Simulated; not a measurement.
# La2AlN2: one candidate of a structure search, part 3 of 4

Where does this trial cell of La2AlN2 go when cell and atoms are let free?

DFT PBE, scalar-relativistic, plane waves, PAW. Earlier steps stand in the parts before.

## Step 4: Final relaxation

The end of the coarse run is made exact in the group found at a tolerance of 0.06 Å and reduced to its primitive cell.

input.yaml

```yaml
crystal:
  lattice:
    - [-2.2026738608, 2.2026738608, 5.9574793224]
    - [2.2026738608, -2.2026738608, 5.9574793224]
    - [2.2026738608, 2.2026738608, -5.9574793224]
  atoms:
    - { symbol: La, position: [0.3306478608, 0.3306478608, 0.0] }
    - { symbol: La, position: [0.6693521392, 0.6693521392, 0.0] }
    - { symbol: Al, position: [0.0, 0.0, 0.0] }
    - { symbol: "N", position: [0.75, 0.25, 0.5] }
    - { symbol: "N", position: [0.25, 0.75, 0.5] }
basis:
  ecutwfc: 420
kpoints:
  mp_grid: { grid: [12, 12, 12] }
hamiltonian:
  xc: pbe
scf:
  occupations: { method: gaussian, width: 0.1 }
output:
  forces: true
  stress: true
  eigenvalues: true
  write_density: true
  write_potential: true
  elf: true
  volumetric_format: npy
relax:
  adjacent_minimum: "off"
  f_tol: 0.01
  max_steps: 80
  cell: { stress_tol: 0.05 }
```

The run is started by

```bash
dft run input.yaml --threads 1 --pin off --max-ram 2560MiB --backend cpu --events-out ev --progress --plain --runs-dir out
```

What it wrote:

```text
Warning: RAYON_NUM_THREADS=1 ignored (pool sized by the plan → 1); use --threads N
Engine: dft, x86_64-unknown-linux-gnu
Pseudopotentials: kind: paw
Pseudopotential: La, paw, valence charge 11, recommended cutoff 420 eV (normal), La.paw
Pseudopotential: Al, paw, valence charge 3, recommended cutoff 420 eV (normal), Al.paw
Pseudopotential: N, paw, valence charge 5, recommended cutoff 420 eV (normal), N.paw
Functional definition: PBE
  parameter kappa = 0.804
  parameter beta = 0.06672455060314922
  exchange = pbe_x(kappa = kappa, mu = beta*pi^2/3)
  correlation = pbe_c(beta = beta)
Crystal: 5 atoms, lattice volume = 115.617 Å³
Basis set: ecut = 420 eV, 2275 PW (Γ), exchange–correlation on 90×90×90 points (8 copies of the dense FFT grid, shifted against one another)
Bands: 23, of which v1, the nominal top of the filled ones, is band 18 counted from 1 (17 counted from 0)
Symmetry: 16 space group operations
Space group: I4/mmm (ITA 139), of the structure as read, at distance tolerance 4.9e-5 Å
k-points: 163 of 1728
Non-local potential: La, projectors of the file, l = 0: 3, l = 1: 2, l = 2: 2, l = 3: 3
Non-local potential: Al, projectors of the file, l = 0: 2, l = 1: 2, l = 2: 1
Non-local potential: N, projectors of the file, l = 0: 2, l = 1: 2, l = 2: 1
PAW form: soft (Blöchl's): semilocal exchange-correlation on the pseudo side does not see the compensation charge
PAW one-centre angular grid: La, 590 points (default); XC on 64 Gauss nodes
PAW one-centre angular grid: Al, 110 points (default); XC on 64 Gauss nodes
PAW one-centre angular grid: N, 110 points (default); XC on 64 Gauss nodes
Initial density: superposition of atomic densities (neutral atoms: chi_scale 0, normalization atom), corrected by the library's trained network
Initial wavefunctions: pseudopotential atomic-orbital guess
Functional: x = pbe(κ = 0.804, μ = 0.2195149727645171), c = pbe(β = 0.06672455060314922)
SCF iter   1: F=—  HF=-13808.603560 eV  |F-HF|=—  |Δ(HF+E_count)|=         —  Δρ=8.18e-3  dr2=2.75e-1  ethr=1.77e-3  ⟨swp⟩=7.0  Hψ=20133  notcnv=0
preconditioner: auto → Kerker (q_TF=auto, 2.236 Å⁻¹)  [metal: Δε(μ)=0.010 eV  Ē_g=10.452 eV  σ=0.100 eV  W_gap=0.06  n_scr=24 (ndim 8)  ℏωp=19.2 eV  f_vac=0.000  D(μ)=2.81/eV (n_scr^D=14)]
SCF iter   2: F=—  HF=-13808.575899 eV  |F-HF|=—  |Δ(HF+E_count)|=   2.77e-2  Δρ=3.76e-3  dr2=8.50e-2  ethr=7.85e-4  ⟨swp⟩=1.3  Hψ=5102  notcnv=0  defer=6
SCF iter   3: F=—  HF=-13808.561927 eV  |F-HF|=—  |Δ(HF+E_count)|=   1.40e-2  Δρ=1.14e-3  dr2=4.64e-3  ethr=2.43e-4  ⟨swp⟩=3.1  Hψ=5406  notcnv=0  defer=26
SCF iter   4: F=—  HF=-13808.561039 eV  |F-HF|=—  |Δ(HF+E_count)|=   8.88e-4  Δρ=5.09e-4  dr2=4.41e-4  ethr=1.33e-5  ⟨swp⟩=2.1  Hψ=5685  notcnv=0  defer=21
SCF iter   5: F=—  HF=-13808.561010 eV  |F-HF|=—  |Δ(HF+E_count)|=   2.86e-5  Δρ=1.60e-4  dr2=9.38e-5  ethr=1.26e-6  ⟨swp⟩=2.0  Hψ=5422  notcnv=0  defer=22
SCF iter   6: F=—  HF=-13808.561033 eV  |F-HF|=—  |Δ(HF+E_count)|=   2.25e-5  Δρ=7.03e-5  dr2=1.38e-5  ethr=2.68e-7  ⟨swp⟩=1.9  Hψ=4481  notcnv=0  defer=148
SCF iter   7: F=—  HF=-13808.561031 eV  |F-HF|=—  |Δ(HF+E_count)|=   1.25e-6  Δρ=1.94e-5  dr2=1.17e-6  ethr=3.95e-8  ⟨swp⟩=1.1  Hψ=3614  notcnv=0  defer=148
SCF iter   8: F=-13808.561031 eV  HF=-13808.561031 eV  |F-HF|=1.19e-8  |Δ(HF+E_count)|=   1.16e-7  Δρ=2.57e-6  dr2=2.23e-8  ethr=2.86e-10  ⟨swp⟩=15.9  Hψ=30398  notcnv=0
SCF 1 converged in 8 iterations: F = -13808.561031 eV  dr2 = 2.23e-8
relax step   1: F+E_penalty+E_count = -13808.56103120 eV  Δ(F+E_penalty+E_count) = +0.000e0 eV  max|allowed force component| = 1.958e-2 eV/Å  Δτ_max = 0.0000 Å  P = -0.078 GPa  Ω = 115.617 Å³  (8 SCF iters, dr2 threshold 1.00e-7 eV, accepted)
Crystal: 5 atoms, lattice volume = 115.332 Å³
Initial density: handed on by an earlier stage of this run
Initial wavefunctions: those handed on with the density
iter 1 solved again at ethr=1.86e-5 eV; its pass at ethr=3.10e-3 eV (dr2=6.49e-3 eV) is discarded
SCF iter   1: F=—  HF=-13808.562422 eV  |F-HF|=—  |Δ(HF+E_count)|=         —  Δρ=1.29e-3  dr2=6.51e-3  ethr=1.86e-5  ⟨swp⟩=1.4  Hψ=23967  notcnv=0
preconditioner: auto → Kerker (q_TF=auto, 2.237 Å⁻¹)  [metal: Δε(μ)=0.004 eV  Ē_g=10.350 eV  σ=0.100 eV  W_gap=0.02  n_scr=24 (ndim 8)  ℏωp=19.3 eV  f_vac=0.000  D(μ)=3.82/eV (n_scr^D=32)]
SCF iter   2: F=—  HF=-13808.561904 eV  |F-HF|=—  |Δ(HF+E_count)|=   5.18e-4  Δρ=5.48e-4  dr2=1.50e-3  ethr=1.86e-5  ⟨swp⟩=1.0  Hψ=3749  notcnv=0
SCF iter   3: F=—  HF=-13808.561691 eV  |F-HF|=—  |Δ(HF+E_count)|=   2.13e-4  Δρ=1.23e-4  dr2=7.70e-5  ethr=4.30e-6  ⟨swp⟩=1.3  Hψ=3791  notcnv=0
SCF iter   4: F=—  HF=-13808.561656 eV  |F-HF|=—  |Δ(HF+E_count)|=   3.55e-5  Δρ=5.76e-5  dr2=6.14e-6  ethr=2.20e-7  ⟨swp⟩=2.5  Hψ=5471  notcnv=0
SCF iter   5: F=—  HF=-13808.561702 eV  |F-HF|=—  |Δ(HF+E_count)|=   4.64e-5  Δρ=1.36e-5  dr2=5.52e-7  ethr=1.75e-8  ⟨swp⟩=2.2  Hψ=6355  notcnv=0
SCF iter   6: F=-13808.561702 eV  HF=-13808.561702 eV  |F-HF|=2.42e-8  |Δ(HF+E_count)|=   2.89e-8  Δρ=4.10e-6  dr2=4.38e-8  ethr=2.02e-10  ⟨swp⟩=13.1  Hψ=32211  notcnv=0
SCF 2 converged in 6 iterations: F = -13808.561702 eV  dr2 = 4.38e-8
relax step   2: F+E_penalty+E_count = -13808.56170214 eV  Δ(F+E_penalty+E_count) = -6.709e-4 eV  max|allowed force component| = 3.201e-2 eV/Å  Δτ_max = 0.0071 Å  P = -0.046 GPa  Ω = 115.332 Å³  energy of the carried Pulay correction = +2.811e-4 eV  (6 SCF iters, dr2 threshold 7.07e-8 eV, accepted)
Crystal: 5 atoms, lattice volume = 115.022 Å³
Basis set: ecut = 420 eV, 2291 PW (Γ), exchange–correlation on 90×90×90 points (8 copies of the dense FFT grid, shifted against one another)
iter 1 solved again at ethr=2.11e-5 eV; its pass at ethr=3.10e-3 eV (dr2=7.40e-3 eV) is discarded
SCF iter   1: F=—  HF=-13808.561826 eV  |F-HF|=—  |Δ(HF+E_count)|=         —  Δρ=1.68e-3  dr2=7.40e-3  ethr=2.11e-5  ⟨swp⟩=1.0  Hψ=23830  notcnv=0
preconditioner: auto → Kerker (q_TF=auto, 2.238 Å⁻¹)  [metal: Δε(μ)=0.014 eV  Ē_g=10.379 eV  σ=0.100 eV  W_gap=0.08  n_scr=24 (ndim 8)  ℏωp=19.3 eV  f_vac=0.000  D(μ)=3.50/eV (n_scr^D=32)]
SCF iter   2: F=—  HF=-13808.561204 eV  |F-HF|=—  |Δ(HF+E_count)|=   6.22e-4  Δρ=5.98e-4  dr2=1.29e-3  ethr=2.11e-5  ⟨swp⟩=1.0  Hψ=3749  notcnv=0
SCF iter   3: F=—  HF=-13808.561070 eV  |F-HF|=—  |Δ(HF+E_count)|=   1.34e-4  Δρ=1.23e-4  dr2=5.34e-5  ethr=3.68e-6  ⟨swp⟩=1.0  Hψ=3749  notcnv=0
SCF iter   4: F=—  HF=-13808.561087 eV  |F-HF|=—  |Δ(HF+E_count)|=   1.72e-5  Δρ=3.67e-5  dr2=2.52e-6  ethr=1.53e-7  ⟨swp⟩=2.5  Hψ=5346  notcnv=0
SCF iter   5: F=—  HF=-13808.561086 eV  |F-HF|=—  |Δ(HF+E_count)|=   4.08e-7  Δρ=1.25e-5  dr2=2.43e-7  ethr=7.19e-9  ⟨swp⟩=2.0  Hψ=6179  notcnv=0
SCF iter   6: F=-13808.561086 eV  HF=-13808.561086 eV  |F-HF|=2.55e-8  |Δ(HF+E_count)|=   4.84e-9  Δρ=3.31e-6  dr2=3.11e-8  ethr=1.83e-10  ⟨swp⟩=13.0  Hψ=30700  notcnv=0
SCF 3 converged in 6 iterations: F = -13808.561086 eV  dr2 = 3.11e-8
relax step   3: F+E_penalty+E_count = -13808.56108645 eV  Δ(F+E_penalty+E_count) = +6.157e-4 eV  max|allowed force component| = 9.680e-2 eV/Å  Δτ_max = 0.0053 Å  P = +0.479 GPa  Ω = 115.022 Å³  energy of the carried Pulay correction = +5.878e-4 eV  (6 SCF iters, dr2 threshold 6.41e-8 eV, rejected (line search))
Crystal: 5 atoms, lattice volume = 115.420 Å³
iter 1 solved again at ethr=1.31e-5 eV; its pass at ethr=3.10e-3 eV (dr2=4.60e-3 eV) is discarded
SCF iter   1: F=—  HF=-13808.562176 eV  |F-HF|=—  |Δ(HF+E_count)|=         —  Δρ=1.30e-3  dr2=4.44e-3  ethr=1.31e-5  ⟨swp⟩=1.0  Hψ=23853  notcnv=0
preconditioner: auto → Kerker (q_TF=auto, 2.236 Å⁻¹)  [metal: Δε(μ)=0.005 eV  Ē_g=10.353 eV  σ=0.100 eV  W_gap=0.03  n_scr=24 (ndim 8)  ℏωp=19.2 eV  f_vac=0.000  D(μ)=3.77/eV (n_scr^D=32)]
SCF iter   2: F=—  HF=-13808.561812 eV  |F-HF|=—  |Δ(HF+E_count)|=   3.64e-4  Δρ=4.77e-4  dr2=7.98e-4  ethr=1.27e-5  ⟨swp⟩=1.0  Hψ=3749  notcnv=0
SCF iter   3: F=—  HF=-13808.561728 eV  |F-HF|=—  |Δ(HF+E_count)|=   8.38e-5  Δρ=9.77e-5  dr2=3.62e-5  ethr=2.28e-6  ⟨swp⟩=1.0  Hψ=3749  notcnv=0
SCF iter   4: F=—  HF=-13808.561700 eV  |F-HF|=—  |Δ(HF+E_count)|=   2.82e-5  Δρ=2.47e-5  dr2=1.31e-6  ethr=1.03e-7  ⟨swp⟩=2.2  Hψ=5253  notcnv=0
SCF iter   5: F=—  HF=-13808.561746 eV  |F-HF|=—  |Δ(HF+E_count)|=   4.58e-5  Δρ=6.92e-6  dr2=8.64e-8  ethr=3.73e-9  ⟨swp⟩=2.0  Hψ=6458  notcnv=0
SCF iter   6: F=—  HF=-13808.561746 eV  |F-HF|=—  |Δ(HF+E_count)|=   5.56e-9  Δρ=1.44e-6  dr2=9.16e-9  ethr=2.47e-10  ⟨swp⟩=2.0  Hψ=5022  notcnv=0
SCF iter   7: F=—  HF=-13808.561746 eV  |F-HF|=—  |Δ(HF+E_count)|=  7.26e-10  Δρ=4.09e-7  dr2=4.55e-10  ethr=2.62e-11  ⟨swp⟩=1.1  Hψ=3827  notcnv=0
SCF iter   8: F=-13808.561746 eV  HF=-13808.561746 eV  |F-HF|=3.64e-12  |Δ(HF+E_count)|=  5.46e-12  Δρ=1.00e-7  dr2=1.35e-11  ethr=1.00e-12  ⟨swp⟩=9.1  Hψ=23668  notcnv=0
SCF 4 converged in 8 iterations: F = -13808.561746 eV  dr2 = 1.35e-11
relax step   4: F+E_penalty+E_count = -13808.56174593 eV  Δ(F+E_penalty+E_count) = -4.379e-5 eV  max|allowed force component| = 1.711e-3 eV/Å  Δτ_max = 0.0025 Å  P = +0.024 GPa  Ω = 115.420 Å³  energy of the carried Pulay correction = +1.945e-4 eV  (8 SCF iters, accepted)
Crystal: 5 atoms, lattice volume = 115.535 Å³
iter 1 solved again at ethr=5.67e-8 eV; its pass at ethr=3.10e-3 eV (dr2=1.99e-5 eV) is discarded
SCF iter   1: F=—  HF=-13808.561648 eV  |F-HF|=—  |Δ(HF+E_count)|=         —  Δρ=1.01e-4  dr2=1.80e-5  ethr=5.67e-8  ⟨swp⟩=2.1  Hψ=26699  notcnv=0
preconditioner: auto → Kerker (q_TF=auto, 2.236 Å⁻¹)  [metal: Δε(μ)=0.004 eV  Ē_g=10.360 eV  σ=0.100 eV  W_gap=0.02  n_scr=24 (ndim 8)  ℏωp=19.2 eV  f_vac=0.000  D(μ)=3.68/eV (n_scr^D=32)]
SCF iter   2: F=—  HF=-13808.561622 eV  |F-HF|=—  |Δ(HF+E_count)|=   2.58e-5  Δρ=6.09e-5  dr2=7.74e-6  ethr=5.14e-8  ⟨swp⟩=1.0  Hψ=3749  notcnv=0
SCF iter   3: F=—  HF=-13808.561668 eV  |F-HF|=—  |Δ(HF+E_count)|=   4.60e-5  Δρ=9.71e-6  dr2=2.70e-7  ethr=2.21e-8  ⟨swp⟩=2.3  Hψ=5489  notcnv=0
SCF iter   4: F=—  HF=-13808.561668 eV  |F-HF|=—  |Δ(HF+E_count)|=   7.72e-9  Δρ=4.33e-6  dr2=2.90e-8  ethr=7.72e-10  ⟨swp⟩=2.1  Hψ=5397  notcnv=0
iter 5 did not close the SCF: its close was put off for the readings that it lacked (scf_convergence_deferred on its scf_iter line)
SCF iter   5: F=-13808.561668 eV  HF=-13808.561668 eV  |F-HF|=5.66e-10  |Δ(HF+E_count)|=  5.33e-10  Δρ=1.21e-6  dr2=3.28e-9  ethr=8.28e-11  ⟨swp⟩=2.1  Hψ=5897  notcnv=0
SCF iter   6: F=-13808.561668 eV  HF=-13808.561668 eV  |F-HF|=6.18e-11  |Δ(HF+E_count)|=  1.35e-10  Δρ=2.93e-7  dr2=2.39e-10  ethr=9.36e-12  ⟨swp⟩=6.4  Hψ=23431  notcnv=0
SCF 5 converged in 6 iterations: F = -13808.561668 eV  dr2 = 2.39e-10
relax step   5: F+E_penalty+E_count = -13808.56166837 eV  Δ(F+E_penalty+E_count) = +7.756e-5 eV  max|allowed force component| = 3.445e-3 eV/Å  Δτ_max = 0.0009 Å  P = +0.023 GPa  Ω = 115.535 Å³  energy of the carried Pulay correction = +8.080e-5 eV  (6 SCF iters, dr2 threshold 7.88e-9 eV, accepted)
Basis set: ecut = 420 eV, 2291 PW (Γ), exchange–correlation on 96×96×96 points (8 copies of the dense FFT grid, shifted against one another)
Initial wavefunctions: pseudopotential atomic-orbital guess (no wavefunctions were taken with the density)
iter 1 solved again at ethr=3.36e-7 eV; its pass at ethr=3.10e-3 eV (dr2=1.17e-4 eV) is discarded
SCF iter   1: F=—  HF=-13808.561527 eV  |F-HF|=—  |Δ(HF+E_count)|=         —  Δρ=1.59e-5  dr2=2.44e-8  ethr=3.36e-7  ⟨swp⟩=3.1  Hψ=31300  notcnv=0
eigensolver tolerance schedule: the retry pair's looser diagonalisation over-reported the residual by 4817.64 of it (diagonalisation noise at 1.09 of the residual, at the tolerance the schedule requests for it); recorded, not acted on — ethr = c·dr2/N_el stays at c = 1.0e-1
preconditioner: auto → Kerker (q_TF=auto, 2.236 Å⁻¹)  [metal: Δε(μ)=0.003 eV  Ē_g=10.360 eV  σ=0.100 eV  W_gap=0.02  n_scr=24 (ndim 8)  ℏωp=19.2 eV  f_vac=0.000  D(μ)=3.68/eV (n_scr^D=32)]
SCF iter   2: F=—  HF=-13808.561571 eV  |F-HF|=—  |Δ(HF+E_count)|=   4.44e-5  Δρ=8.37e-6  dr2=7.79e-9  ethr=6.96e-11  ⟨swp⟩=2.7  Hψ=7001  notcnv=0
SCF iter   3: F=—  HF=-13808.561572 eV  |F-HF|=—  |Δ(HF+E_count)|=   9.75e-8  Δρ=6.10e-7  dr2=1.78e-10  ethr=2.23e-11  ⟨swp⟩=2.0  Hψ=6289  notcnv=0
iter 4 did not close the SCF: its close was put off for the readings that it lacked (scf_convergence_deferred on its scf_iter line)
SCF iter   4: F=-13808.561572 eV  HF=-13808.561572 eV  |F-HF|=5.46e-12  |Δ(HF+E_count)|=  3.29e-10  Δρ=1.28e-7  dr2=2.23e-11  ethr=1.00e-12  ⟨swp⟩=2.1  Hψ=6434  notcnv=0
iter 5 did not close the SCF: its close was put off for the readings that it lacked (scf_convergence_deferred on its scf_iter line)
SCF iter   5: F=-13808.561572 eV  HF=-13808.561572 eV  |F-HF|=7.28e-12  |Δ(HF+E_count)|=  1.27e-11  Δρ=3.41e-8  dr2=3.36e-12  ethr=1.00e-12  ⟨swp⟩=1.0  Hψ=3749  notcnv=0
iter 6 did not close the SCF: its close was put off for the readings that it lacked (scf_convergence_deferred on its scf_iter line)
SCF iter   6: F=-13808.561572 eV  HF=-13808.561572 eV  |F-HF|=3.64e-12  |Δ(HF+E_count)|=  5.46e-12  Δρ=1.23e-8  dr2=3.74e-13  ethr=1.00e-12  ⟨swp⟩=1.0  Hψ=3749  notcnv=0
iter 7 did not close the SCF: its close was put off for the readings that it lacked (scf_convergence_deferred on its scf_iter line)
SCF iter   7: F=-13808.561572 eV  HF=-13808.561572 eV  |F-HF|=0.00e0  |Δ(HF+E_count)|=    0.00e0  Δρ=2.58e-9  dr2=1.20e-14  ethr=1.00e-12  ⟨swp⟩=1.0  Hψ=3749  notcnv=0
SCF iter   8: F=-13808.561572 eV  HF=-13808.561572 eV  |F-HF|=7.28e-12  |Δ(HF+E_count)|=  5.46e-12  Δρ=1.71e-9  dr2=5.85e-15  ethr=1.00e-12  ⟨swp⟩=5.3  Hψ=15000  notcnv=0
SCF 6 converged in 8 iterations: F = -13808.561572 eV  dr2 = 5.85e-15
relax step   6: F+E_penalty+E_count = -13808.56157152 eV  Δ(F+E_penalty+E_count) = +9.686e-5 eV  max|allowed force component| = 3.451e-3 eV/Å  Δτ_max = 0.0000 Å  P = +0.022 GPa  Ω = 115.535 Å³  stress off target by 3.11e-2 GPa  SCF on the basis re-selected at this cell (its energy is not comparable with the rows above)  (8 SCF iters)
basis re-selected at this cell: Δ(F+E_penalty+E_count) = +9.686e-5 eV, ΔP = -0.001 GPa vs the last step (what re-selecting the basis moved, of the pressure what is left beyond the Pulay correction that the steps carried, after the strain that the cell walked since its last selection, with what the two solves' SCF thresholds leave and, on support functions, any second-order correction that the steps lacked; it is no measure of the basis error at this ecutwfc). The dense FFT grid was sized anew with the basis: this SCF ran on 48×48×48 points, the steps before it on 45×45×45, so part of this shift can come from that change (see relax.cell in the input reference). This SCF's stress stands 3.11e-2 GPa from its target on what of the cell is left free (relax.cell.stress_tol is 5.00e-2 GPa) and its largest allowed force component is 3.45e-3 eV/Å (relax.f_tol is 1.00e-2 eV/Å): within both
SCF converged after 8 iterations
Free energy (F): -13808.561572 eV
Harris-Foulkes:  -13808.561572 eV  (|F-HF|=7.28e-12)
Internal energy: -13808.543189 eV  (E = F + TS)
E sigma→0 (E₀):  -13808.552380 eV
Entropy (-TS):   -0.018383 eV (-3.677 meV/atom)
Fermi energy:    7.936800 eV
--- Per-component energies (eV) ---
  E_band       = -91.872947
  E_kinetic    = 662.060734
  E_local      = -1738.272003  (includes V_loc(G=0)·N_el)
  E_nonlocal   = 295.867740
  E_hartree    = 665.478006
  E_xc         = -436.618945
  E_vxc        = -474.083422  (∫ρ·V_xc dr)
  E_paw        = -11554.345793  (= ΣΔE_a)
  E_vpaw       = -168.402186  (= ΣTr[D̂ρ^β])
  E_aug_tail   = 0.000175  (compensation charges beyond the density's cutoff)
  E_ewald      = -1702.713104
  E_smearing   = -0.018383  (= −TS)
  E_closure    = -0.000000  (closes the sum)
  Σ components = -13808.561572   (vs F -13808.561572, Δ=0.00e0)
--- Forces (eV/Å), atoms counted from 1 ---
  atom   1  La     0.00000000    -0.00000000     0.00345116
  atom   2  La    -0.00000000     0.00000000    -0.00345116
  atom   3  Al     0.00000000     0.00000000     0.00000000
  atom   4  N     -0.00000000     0.00000000     0.00000000
  atom   5  N      0.00000000     0.00000000     0.00000000
  max |Σ_I F_I| component: 6.65e-18 eV/Å
--- Stress (GPa, compression-positive) ---
        0.017211       0.000000       0.000000
        0.000000       0.017211      -0.000000
        0.000000       0.000000       0.031063
  P = ⅓ Tr σ = 0.0218 GPa (0.218 kbar)
--- Band table (eV; the first three rows and the last of 163) ---
  k-point 0: bands = ["-22.8479", "-22.5963", "-7.7236", "-6.9681", "-6.9681", "-6.3939", "-6.3008", "-6.3008", "-4.2287", "-3.0202", "3.2259", "4.9899", "5.9768", "6.6827", "6.6827", "7.0767", "7.0767", "10.1493", "10.1493", "10.4534", "10.7973", "11.0218", "11.6146"]
  k-point 1: bands = ["-22.8376", "-22.6016", "-7.7646", "-7.1339", "-6.9741", "-6.3740", "-6.3614", "-6.3061", "-3.9902", "-2.8922", "3.2298", "5.0523", "5.8916", "6.6790", "6.6908", "7.0580", "7.2502", "9.7192", "9.8059", "10.3300", "11.0283", "11.1942", "11.7687"]
  k-point 2: bands = ["-22.8093", "-22.6160", "-7.8863", "-7.4954", "-6.9705", "-6.5342", "-6.3208", "-6.2951", "-3.4245", "-2.5772", "3.2673", "5.2506", "5.7800", "6.6708", "6.6802", "7.0194", "7.5924", "9.0163", "9.1709", "9.9848", "11.0591", "11.5140", "11.5912"]
  k-point 162: bands = ["-22.8325", "-22.6128", "-7.5585", "-6.9898", "-6.9898", "-6.6466", "-6.2741", "-6.2741", "-4.2309", "-2.8899", "2.9599", "6.0045", "6.1091", "6.5301", "6.5301", "7.3506", "7.3506", "8.3056", "9.7185", "9.7185", "10.7324", "10.7643", "11.0930"]
--- Relaxed structure (5 steps of the walk, 4 accepted, 1 SCFs on fresh bases) ---
  F+E_penalty+E_count = -13808.56157152 eV   max|allowed force component| = 3.451e-3 eV/Å   (the final SCF, on the basis selected at the relaxed cell)
  cell:  # Å, volume = 115.5353 Å³
    - [-2.197117534224171, 2.197117534224171, 5.983399799361366]
    - [2.197117534224171, -2.197117534224171, 5.983399799361366]
    - [2.197117534224171, 2.197117534224171, -5.983399799361366]
  atoms:
    - { symbol: La, position: [0.3309619803136315, 0.3309619803136315, -2.5240201777838597e-35] }
    - { symbol: La, position: [0.6690380196863684, 0.6690380196863684, -4.539159510768897e-35] }
    - { symbol: Al, position: [-1.2739305999539914e-20, -1.2739305999539908e-20, 2.6982203509687587e-36] }
    - { symbol: N, position: [0.75, 0.24999999999999997, 0.5] }
    - { symbol: N, position: [0.24999999999999997, 0.75, 0.5] }
```

Wall time 6.2 min (1 thread of Intel Xeon at 2.50GHz (Skylake/Cascade Lake), shared host); peak memory 0.75 GiB.

Relaxation path:

| step | E - E(step 1) (eV/cell) | largest force component (eV/Å) | pressure (GPa) | volume (Å³) |
| --- | --- | --- | --- | --- |
| 1 | 0.0000 | 0.0196 | -0.08 | 115.62 |
| 2 | -0.0007 | 0.0320 | -0.05 | 115.33 |
| 3 | -0.0001 | 0.0968 | 0.48 | 115.02 |
| 4 | -0.0007 | 0.0017 | 0.02 | 115.42 |
| 5 | -0.0006 | 0.0034 | 0.02 | 115.54 |
| 6 | -0.0005 | 0.0035 | 0.02 | 115.54 |

Step 1 is the start. Step 6 repeats the geometry before it on a plane-wave basis chosen anew for that cell, so its energy need not be comparable with the rows above. Step 3 was tried and not accepted.

Lengths and angles in the start's conventional setting:

|  | before | after | change |
| --- | --- | --- | --- |
| a (Å) | 4.405 | 4.394 | -0.3 % |
| b (Å) | 4.405 | 4.394 | -0.3 % |
| c (Å) | 11.915 | 11.967 | +0.4 % |
| volume (Å³/atom) | 23.12 | 23.11 | -0.1 % |
| shortest distance (Å) | 2.403 | 2.401 | -0.1 % |
| space group (0.01 Å) | I4/mmm | I4/mmm | same |

The run keeps the 16 symmetry operations of the start, so it could not have lowered the symmetry.

The maps below are laid out on this run's own conventional cell (a, b, c = 4.394, 4.394, 11.967 Å).

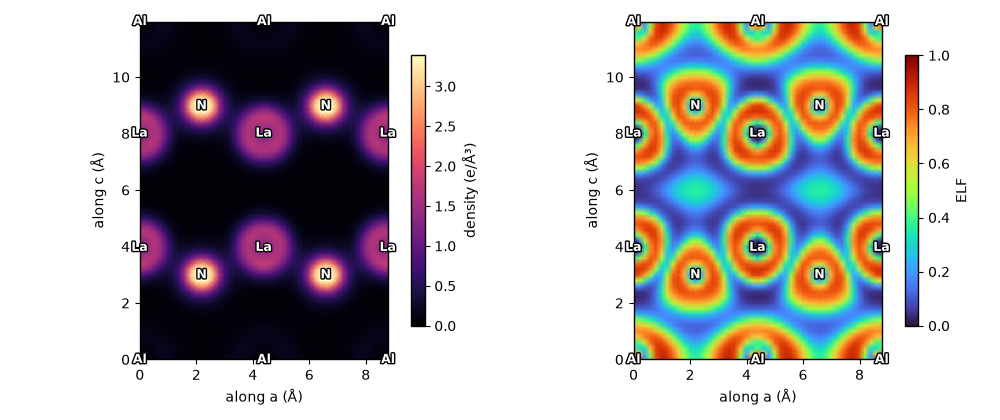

Density (left) and ELF (right) in a lattice plane of the grid's cell (edges 4.39 and 11.97 Å, at 0.000 of the third edge), which holds La and Al and N. Only atoms in the plane are labelled. Both are smooth fields of the valence electrons: close to the nuclei they are not physical.

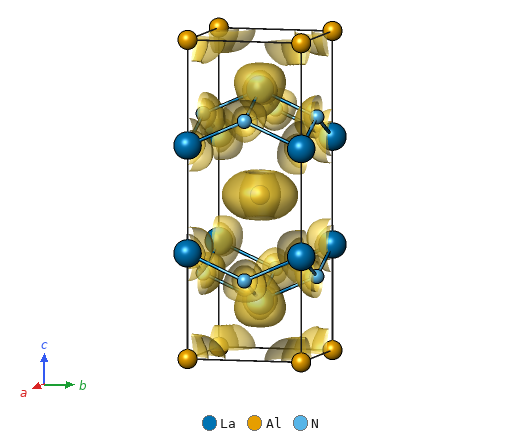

Surface of ELF = 0.78, drawn in one cell.

Maxima of ELF outside the ion cores: 0.90 beside Al, off the lines to its neighbours, 1.0 Å from Al; 0.84 in the shell around N, 0.7 Å from N.

(Continued in part 4 of 4.)
